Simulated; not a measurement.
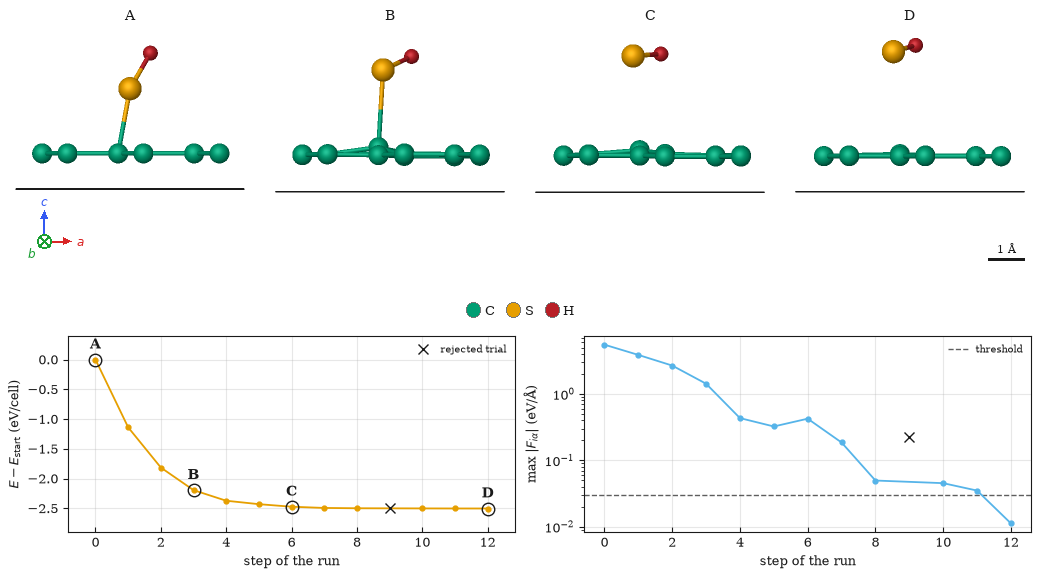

Frames of a relaxation of a slab of composition HC18S, marked on the history of the run. The picture is a ball-and-stick view of the cell of the calculation, outlined in the plane, without the vacuum (origin shifted), seen along the b axis.

It is SH on graphene monolayer, set down by a guess. The run was meant to prepare an end point of a later path (dissociation) calculation, from a guessed geometry; whether the relaxed structure still is that end point isn't judged here.

Theory: DFT PBEsol, scalar-relativistic, plane waves, PAW. (plane-wave cutoff 420 eV; k-point mesh 2 × 2 × 1; occupations gaussian; smearing width 0.02 eV; collinear spin; atoms relaxed in a fixed cell; force threshold 0.03 eV/Å; at most 60 steps)

Describe the path.

Answer. After 11 accepted moves (12 points after the start) the energy has fallen by 2.502 eV per cell of the calculation. Largest force component: 5.5 eV/Å at the start, 0.011 eV/Å at the end. The line search rejected the trial step at point 9 of the run, counted from 0. The atom that moves furthest relative to the structure's centre is the S atom (1.18 Å at 29° to the normal (+c side)). Largest moves by element: S 1.18 Å, H 0.50 Å, C 0.10 Å. The cell stays as it was. Some distances before and after: C–S 2.191 → 3.403 Å, C–S 1.852 → 2.899 Å, C–S 2.272 → 3.204 Å, C–S 2.531 → 3.182 Å. Near contacts open: C–S (1.85 → 2.90 Å). The program noted that the starting moments weren't kept. The run may lie on a higher electronic state than the lowest, so the end point isn't shown to be the ground-state structure. From step 0 to 3: the S atom moves most (0.58 Å), energy −2.194 eV per cell of the calculation. From step 3 to 6: the S atom moves most (0.51 Å), energy −0.279 eV per cell of the calculation. From step 6 to 12: the H atom moves most (0.29 Å), energy −30.0 meV per cell of the calculation.

| step | E − E(0), meV/atom | largest force component, eV/Å | note |
| --- | --- | --- | --- |
| 0 | 0.00 | 5.5405 |  |
| 1 | -56.94 | 3.8845 |  |
| 2 | -90.72 | 2.6850 |  |
| 3 | -109.69 | 1.4302 |  |
| 4 | -118.59 | 0.4339 |  |
| 5 | -121.48 | 0.3246 |  |
| 6 | -123.62 | 0.4251 |  |
| 7 | -124.64 | 0.1862 |  |
| 8 | -124.92 | 0.0498 |  |
| 9 | -124.66 | 0.2249 | rejected |
| 10 | -125.05 | 0.0454 |  |
| 11 | -125.10 | 0.0351 |  |
| 12 | -125.12 | 0.0112 |  |

Limits of the set-up: the k-point mesh may be coarse for a cell with partly filled bands; the periodic images lie only 7.4 Å apart, so the values are limited by the cell's size.

Timing: the PBEsol relaxation behind this (20 atoms in its input) needed 77 s of wall time on 2 threads of AMD EPYC 9R45 (Zen 5), with a peak memory of 1.1 GiB. The command was `dft run input.yaml --threads 2 --pin off --max-ram 5120MiB --backend cpu --events-out ev --progress --plain --runs-dir out`. The host was shared, so the time is rough. The program was a development build.
